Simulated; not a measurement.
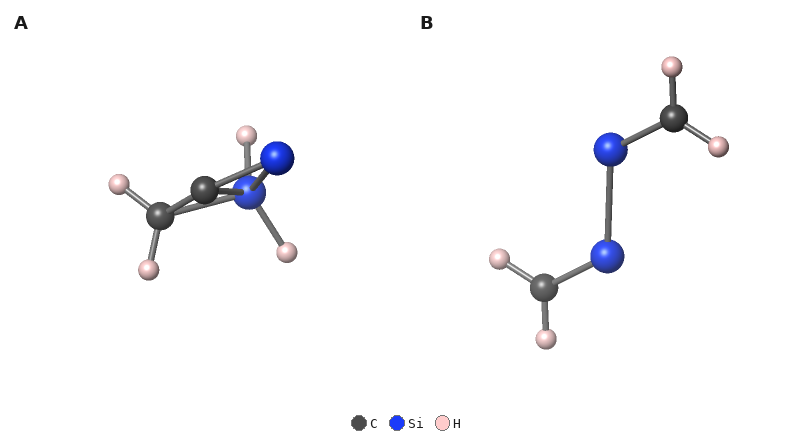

2 stationary structures of one formula. Geometries: PBE0-D4/def2-TZVP. Electronic energies: RHF-CCSD(T) (frozen core)/def2-TZVPP, without zero-point energy. No frequency run is at hand to confirm each as a minimum. Each is one conformer, not always the lowest.

Question: Which structure is the most stable?

Answer: A is lowest (Cs); B lies 36.6 kcal/mol above it (C2h).

Give E(B) − E(A) in kcal/mol at these levels too: PBE-D4/def2-TZVPP; ωB97M-V/def2-TZVPP; PBE0-D4/def2-TZVPP; PBE0-D4/def2-TZVP; RHF-CCSD(T) (frozen core)/def2-TZVPP; B3LYP-D4/def2-TZVPP; r2SCAN-D4/def2-TZVPP.

```tsv
level	E(B) − E(A) (kcal/mol)
PBE-D4/def2-TZVPP	+34.2
ωB97M-V/def2-TZVPP	+43.7
PBE0-D4/def2-TZVPP	+41.0
PBE0-D4/def2-TZVP	+41.3
RHF-CCSD(T) (frozen core)/def2-TZVPP	+36.6
B3LYP-D4/def2-TZVPP	+33.8
r2SCAN-D4/def2-TZVPP	+38.2
```

Cost: 14 timed runs behind this (inputs of 8 atoms) needed 1.9 to 66 s of wall time each (median 4.4 s), on 2 threads of Arm Neoverse V2. The hosts were shared with other jobs. The program was a development build.
